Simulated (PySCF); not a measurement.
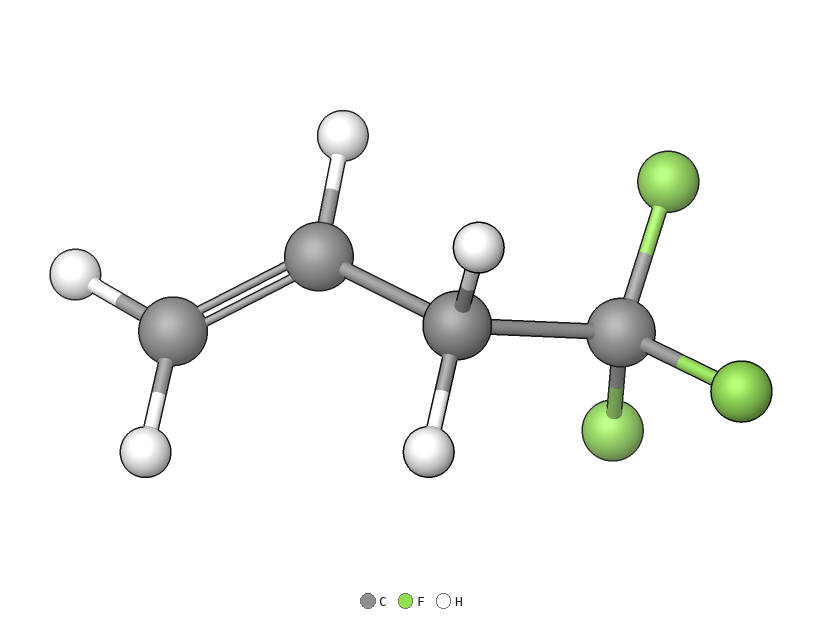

The computed structure is the end point of a PBE0-D3(BJ)/def2-SVP optimisation. No frequency run is at hand to confirm it as a minimum.

Draw it as a skeletal formula.

SMILES: C=CCC(F)(F)F

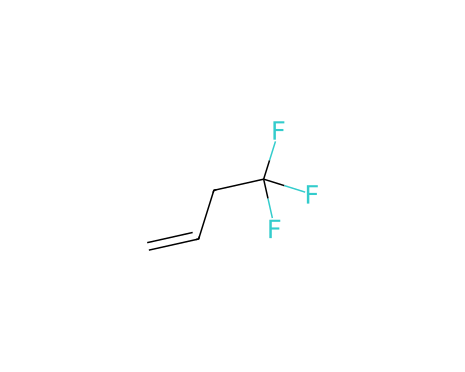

The PBE0-D3(BJ)/def2-SVP geometry optimisation behind this (12 atoms in its input) needed 36 s (wall time) on one thread (processor not recorded).
